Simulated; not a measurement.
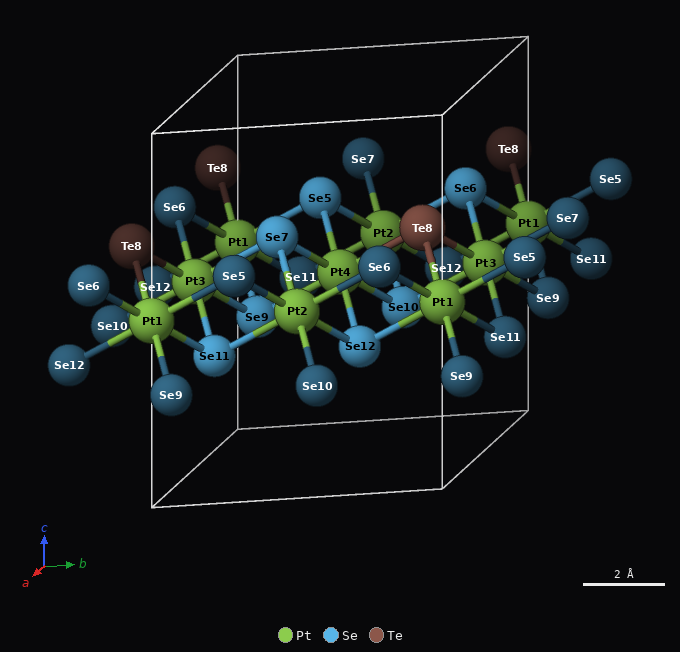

*The starting structure (ball-and-stick view of the cell of the calculation, with the vacuum cut short, seen slightly off an axis; neighbours outside the cell are drawn fainter; atoms are numbered from 1 in the order of the input). An atom can appear more than once, as a periodic image.*

Near neighbours in the periodic cell (some may lie outside the picture): Pt has 5 Se at 2.52 Å and 1 Te at 2.52 Å; Pt has 6 Se at 2.52 Å; Se has 3 Pt at 2.52 Å; Te has 3 Pt at 2.52 Å.

**Geometry relaxation, with input and output: Pt4TeSe7 (part 1 of 3)**

- system: Pt4TeSe7 (slab, 12 atoms in the cell)
- method: DFT PBE+D3(BJ), scalar-relativistic, plane waves, PAW, spin-polarised

It belongs to a series of runs on one base structure; here: Te in place of Se, atoms relaxed. Figures and captions count atoms from 1; the log counts them from 0 in places.

The input
```yaml
crystal:
  lattice:
    - [7.4121394546, 0.0, 0.0]
    - [-3.7060697273, 6.4191010641, 0.0]
    - [0.0, 0.0, 22.6503429153]
  atoms:
    - { symbol: Pt, position: [0.0, 0.0, 0.5000000693] }
    - { symbol: Pt, position: [0.0, 0.5, 0.5000000693] }
    - { symbol: Pt, position: [0.5, 0.0, 0.5000000693] }
    - { symbol: Pt, position: [0.5, 0.5, 0.5000000693] }
    - { symbol: Se, position: [0.1666666667, 0.3333333333, 0.5585055804] }
    - { symbol: Se, position: [0.1666666667, 0.8333333333, 0.5585055804] }
    - { symbol: Se, position: [0.6666666667, 0.3333333333, 0.5585055804] }
    - { symbol: Te, position: [0.6666666667, 0.8333333333, 0.5585055804], spin: 1.0 }
    - { symbol: Se, position: [0.3333333333, 0.1666666667, 0.4414944196] }
    - { symbol: Se, position: [0.3333333333, 0.6666666667, 0.4414944196] }
    - { symbol: Se, position: [0.8333333333, 0.1666666667, 0.4414944196] }
    - { symbol: Se, position: [0.8333333333, 0.6666666667, 0.4414944196] }
basis:
  ecutwfc: 420.0
  fft_grid_basis: typed
kpoints:
  mp_grid: { grid: [6, 6, 1] }
hamiltonian:
  xc: pbe
  dispersion: d3bj
  pseudopotentials: { kind: paw }
scf:
  occupations: { method: gaussian, width: 0.05 }
output:
  forces: true
  eigenvalues: true
  populations: true
efield:
  axis: 3
  dipole_correction: true
  ramp_width: 0.04
magnetization:
  spin_polarized: true
relax:
  adjacent_minimum: "off"
  f_tol: 0.04
  max_steps: 40
```

Run on 4 threads of AMD EPYC (Zen 3), 16 GiB of memory available, shared host.

Launched with:
```bash
dft run input.yaml --threads 4 --pin off --max-ram 8847MiB --backend cpu --events-out ev --progress --plain --runs-dir out
```

Log
```
Engine: dft, x86_64-unknown-linux-gnu
Pseudopotentials: kind: paw
Pseudopotential: Pt, paw, valence charge 18, recommended cutoff 420 eV (normal), Pt.paw
Pseudopotential: Se, paw, valence charge 16, recommended cutoff 420 eV (normal), Se.paw
Pseudopotential: Te, paw, valence charge 16, recommended cutoff 420 eV (normal), Te.paw
Functional definition: PBE
  parameter kappa = 0.804
  parameter beta = 0.06672455060314922
  exchange = pbe_x(kappa = kappa, mu = beta*pi^2/3)
  correlation = pbe_c(beta = beta)
Crystal: 12 atoms, lattice volume = 1077.687 Å³
Basis set: ecut = 420 eV, 21123 PW (Γ), exchange–correlation on 100×100×320 points (8 copies of the dense FFT grid, shifted against one another)
Bands: 121, of which v1, the nominal top of the filled ones, is band 100 counted from 1 (99 counted from 0)
Symmetry: 6 space group operations
k-points: 7 of 36 (time reversal used)
Non-local potential: Pt, projectors of the file, l = 0: 3, l = 1: 2, l = 2: 2, l = 3: 1
Non-local potential: Se, projectors of the file, l = 0: 2, l = 1: 2, l = 2: 3, l = 3: 1
Non-local potential: Te, projectors of the file, l = 0: 2, l = 1: 2, l = 2: 2, l = 3: 2
PAW form: soft (Blöchl's): semilocal exchange-correlation on the pseudo side does not see the compensation charge
PAW one-centre angular grid: Pt, 590 points (default); XC on 64 Gauss nodes
PAW one-centre angular grid: Se, 590 points (default); XC on 64 Gauss nodes
PAW one-centre angular grid: Te, 590 points (default); XC on 64 Gauss nodes
Initial density: superposition of atomic densities (neutral atoms: chi_scale 0, normalization atom)
Starting moments: Σ|m| = 1 μB on 1 of 12 sites
Initial wavefunctions: pseudopotential atomic-orbital guess
Functional: x = pbe(κ = 0.804, μ = 0.2195149727645171), c = pbe(β = 0.06672455060314922)
SCF iter   1: F=—  HF=-95366.197342 eV  |F-HF|=—  |Δ(HF+E_count)|=         —  Δρ=1.97e-2 (↑1.97e-2 ↓1.92e-2)  dr2=1.65e1  dr2_m=5.44e-2  M=0.000 μB ∫|m|=0.373 μB  β_m=0.30  ethr=3.10e-3  p=0.000 e·Å  D=2.17e-7 V/Å  ΔV_dip=-0.00 eV  dr2_dipole=5.76e-2  V_vac-E_F(+/−)=4.77/4.77 eV  ⟨swp⟩=7.3  Hψ=6686  notcnv=0  defer=13
Mixer restart at iter 1: flushing history
efield: sawtooth ramp at fractional position 0.9800 (placed from the atoms, in the widest stretch of the axis that holds none; the zero of the levels goes with the place), width 0.0400; the density the first Hamiltonian is built on has a dipole p = 0.000 e·Å; the dipole correction subtracts the counter field D = 2.17e-7 V/Å, which shifts the + side's vacuum level by -0.00 eV against the − side's; the planar-averaged density in the ramp window peaks in size at 1.0e-5 e/Å³
preconditioner: auto → Resta (q_TF=auto, 2.061 Å⁻¹)  ε∞=2.3  [insulator: Δε(μ)=1.352 eV  Ē_g=9.341 eV  σ=0.050 eV  W_gap=1.00  n_scr=176 (ndim 8)  ℏωp=10.6 eV  f_vac=0.725  D(μ)=0.00/eV (n_scr^D=0)  ε∞_Penn≈2.3  vacuum switching on, ρ_ref=6.3e-3 e/Å³]
spin=Collinear: Resta preconditioning applied to the charge; magnetization (m = ρ↑ − ρ↓) channel mixes plain (no charge-response kernel on spin).
SCF iter   2: F=—  HF=-95363.531245 eV  |F-HF|=—  |Δ(HF+E_count)|=    2.67e0  Δρ=7.86e-3 (↑7.85e-3 ↓7.86e-3)  dr2=1.34e0  dr2_m=2.80e-2  M=0.000 μB ∫|m|=0.319 μB  β_m=0.30  ethr=3.10e-3  p=0.112 e·Å  D=1.88e-2 V/Å  ΔV_dip=-0.43 eV  dr2_dipole=2.77e-2  V_vac-E_F(+/−)=5.06/5.48 eV  ⟨swp⟩=3.0  Hψ=2681  notcnv=0  defer=179  κ⁻¹=1.0e0(r=1)
density mixer auto → broyden: gapped, with many states about μ (density of states about μ 0.27 of a free-electron gas's, 176 screened modes)
SCF iter   3: F=—  HF=-95363.474790 eV  |F-HF|=—  |Δ(HF+E_count)|=   5.65e-2  Δρ=5.82e-3 (↑5.81e-3 ↓5.82e-3)  dr2=6.20e-1  dr2_m=1.63e-2  M=0.000 μB ∫|m|=0.263 μB  β_m=0.30  ethr=6.69e-4  p=0.039 e·Å  D=6.53e-3 V/Å  ΔV_dip=-0.15 eV  dr2_dipole=1.24e-2  V_vac-E_F(+/−)=5.05/5.20 eV  ⟨swp⟩=2.0  Hψ=2041  notcnv=0  defer=182  κ⁻¹=3.1e-2(r=2)
SCF iter   4: F=—  HF=-95363.465594 eV  |F-HF|=—  |Δ(HF+E_count)|=   9.20e-3  Δρ=3.88e-3 (↑3.77e-3 ↓3.88e-3)  dr2=2.93e-1  dr2_m=8.18e-3  M=0.000 μB ∫|m|=0.203 μB  β_m=0.30  ethr=3.10e-4  p=0.096 e·Å  D=1.61e-2 V/Å  ΔV_dip=-0.36 eV  dr2_dipole=1.34e-2  V_vac-E_F(+/−)=4.84/5.21 eV  ⟨swp⟩=2.0  Hψ=2161  notcnv=0  defer=182  κ⁻¹=1.1e-2(r=3)
SCF iter   5: F=—  HF=-95363.494803 eV  |F-HF|=—  |Δ(HF+E_count)|=         —  Δρ=9.57e-4 (↑7.80e-4 ↓9.57e-4)  dr2=1.72e-2  dr2_m=2.07e-3  M=0.000 μB ∫|m|=0.069 μB  β_m=0.30  ethr=1.47e-4  p=0.061 e·Å  D=1.02e-2 V/Å  ΔV_dip=-0.23 eV  dr2_dipole=1.86e-5  V_vac-E_F(+/−)=4.77/5.00 eV  ⟨swp⟩=2.0  Hψ=2177  notcnv=0  defer=182  κ⁻¹=1.1e-2(r=3)
SCF iter   6: F=—  HF=-95363.495969 eV  |F-HF|=—  |Δ(HF+E_count)|=   1.17e-3  Δρ=6.10e-4 (↑4.79e-4 ↓6.10e-4)  dr2=6.41e-3  dr2_m=1.09e-3  M=0.000 μB ∫|m|=0.054 μB  β_m=0.30  ethr=8.59e-6  p=0.058 e·Å  D=9.78e-3 V/Å  ΔV_dip=-0.22 eV  dr2_dipole=1.95e-5  V_vac-E_F(+/−)=4.77/5.00 eV  ⟨swp⟩=2.0  Hψ=2292  notcnv=0  defer=182  κ⁻¹=1.8e-4(r=4)
SCF iter   7: F=—  HF=-95363.497800 eV  |F-HF|=—  |Δ(HF+E_count)|=   1.83e-3  Δρ=1.97e-4 (↑1.78e-4 ↓1.97e-4)  dr2=5.38e-4  dr2_m=1.91e-4  M=0.000 μB ∫|m|=0.026 μB  β_m=0.30  ethr=3.21e-6  p=0.053 e·Å  D=8.98e-3 V/Å  ΔV_dip=-0.20 eV  dr2_dipole=2.51e-6  V_vac-E_F(+/−)=4.78/4.98 eV  ⟨swp⟩=2.0  Hψ=2352  notcnv=0  defer=182  κ⁻¹=1.6e-5(r=5)
SCF iter   8: F=—  HF=-95363.498148 eV  |F-HF|=—  |Δ(HF+E_count)|=   3.48e-4  Δρ=1.18e-4 (↑1.18e-4 ↓1.14e-4)  dr2=1.67e-4  dr2_m=6.07e-5  M=0.000 μB ∫|m|=0.016 μB  β_m=0.30  ethr=2.69e-7  p=0.054 e·Å  D=8.99e-3 V/Å  ΔV_dip=-0.20 eV  dr2_dipole=1.15e-7  V_vac-E_F(+/−)=4.78/4.98 eV  ⟨swp⟩=2.0  Hψ=2219  notcnv=0  defer=182  κ⁻¹=6.2e-6(r=6)
SCF iter   9: F=—  HF=-95363.498351 eV  |F-HF|=—  |Δ(HF+E_count)|=   2.04e-4  Δρ=4.08e-5 (↑4.08e-5 ↓3.13e-5)  dr2=2.38e-5  dr2_m=6.19e-6  M=0.000 μB ∫|m|=0.006 μB  β_m=0.30  ethr=8.34e-8  p=0.054 e·Å  D=8.99e-3 V/Å  ΔV_dip=-0.20 eV  dr2_dipole=7.59e-8  V_vac-E_F(+/−)=4.78/4.98 eV  ⟨swp⟩=2.0  Hψ=2380  notcnv=0  defer=182  κ⁻¹=8.3e-7(r=7)
SCF iter  10: F=—  HF=-95363.498380 eV  |F-HF|=—  |Δ(HF+E_count)|=   2.90e-5  Δρ=2.02e-5 (↑2.02e-5 ↓1.65e-5)  dr2=5.36e-6  dr2_m=1.74e-6  M=0.000 μB ∫|m|=0.003 μB  β_m=0.30  ethr=1.19e-8  p=0.054 e·Å  D=9.04e-3 V/Å  ΔV_dip=-0.20 eV  dr2_dipole=5.08e-8  V_vac-E_F(+/−)=4.78/4.98 eV  ⟨swp⟩=2.0  Hψ=2415  notcnv=0  defer=182  κ⁻¹=1.2e-7(r=8)
SCF iter  11: F=—  HF=-95363.498389 eV  |F-HF|=—  |Δ(HF+E_count)|=   8.25e-6  Δρ=6.95e-6 (↑6.95e-6 ↓5.82e-6)  dr2=5.00e-7  dr2_m=2.75e-7  M=0.000 μB ∫|m|=0.001 μB  β_m=0.30  ethr=2.68e-9  p=0.054 e·Å  D=9.07e-3 V/Å  ΔV_dip=-0.21 eV  dr2_dipole=2.75e-12  V_vac-E_F(+/−)=4.78/4.98 eV  ⟨swp⟩=2.6  Hψ=3057  notcnv=0  defer=182  κ⁻¹=4.4e-7(r=8)
SCF iter  12: F=-95363.498389 eV  HF=-95363.498389 eV  |F-HF|=1.17e-7  |Δ(HF+E_count)|=   7.33e-7  Δρ=3.82e-6 (↑3.30e-6 ↓3.82e-6)  dr2=1.93e-7  dr2_m=7.79e-8  M=0.000 μB ∫|m|=0.001 μB  ethr=2.50e-10  p=0.054 e·Å  D=9.08e-3 V/Å  ΔV_dip=-0.21 eV  dr2_dipole=6.47e-9  V_vac-E_F(+/−)=4.77/4.98 eV  ⟨swp⟩=13.1  Hψ=7084  notcnv=0
WARN: the starting moments were not kept: the SCF closed with an absolute magnetisation of 7.5e-4 μB, where they sum to 1 μB in size (1 site). That is at most 0.1 of that sum. Measured as dr2_m measures the in/out step, that magnetisation stands 2.2e-8 eV from none, at or under the dr2_threshold of 4.0e-5 eV: it is no larger than a step whose dr2_m would equal this threshold. The system may hold no moment; this SCF shows only that its start led to no more than that. To try another start: raise the starting moments (crystal.atoms[].spin, magnetization.per_species, magnetization.initial_magnetization, or on a non-collinear deck that types none of these the spinor_matrix: blocks that start its atoms; where the total moment is fixed, keep their sum and leave initial_magnetization as it is; typed ones take the place of any that the run laid by itself, positive ones on a crystal's lanthanoids without a Hubbard term where scf.initial_density.shell_occupations: [] is typed) or, if the notice of its spin-set hold's release reads "site moments contracting" or "site moments show no strong build", lengthen the hold (scf.mixing.spin_hold: { on: { confirm: 4 } }). Each may lead to a state that holds a moment. A second SCF, from the converged charge density, with the starting moments and any scf.initial_density.shell_occupations laid on it anew, would have followed, and was not run: the deck does not ask for one (magnetization.retry_lost_moments is false, the default). To let it run, set magnetization.retry_lost_moments: true and run the deck again, where that key's refused combinations let it; where memory then withholds it, that run's warning says so.
SCF 1 converged in 12 iterations: F = -95363.498389 eV  dr2 = 1.93e-7
  greatest PAW one-centre occupation: 1.000 electrons in one spin orbital (limit 2), on the Pt atom at site 3 (counted from 0), in its partial waves of l = 0
relax step   1: F+E_penalty+E_count = -95363.49838942 eV  Δ(F+E_penalty+E_count) = +0.000e0 eV  max|allowed force component| = 2.450e0 eV/Å  Δτ_max = 0.0000 Å  (12 SCF iters, dr2 threshold 4.00e-5 eV, accepted)
Initial density: handed on by an earlier stage of this run
Starting moments: Σ|m| = 1 μB on 1 of 12 sites; this step starts from the density that it was given
Initial wavefunctions: those handed on with the density
iter 1 solved again at ethr=7.42e-5 eV; its pass at ethr=3.10e-3 eV (dr2=1.48e-1 eV) is discarded
```

Cost: the PBE+D3(BJ) relaxation behind this (12 atoms in its input) needed 4.9 min of wall time on 4 threads of AMD EPYC 7R43 (Zen 3). The machine was shared with other jobs. The program was a development build.
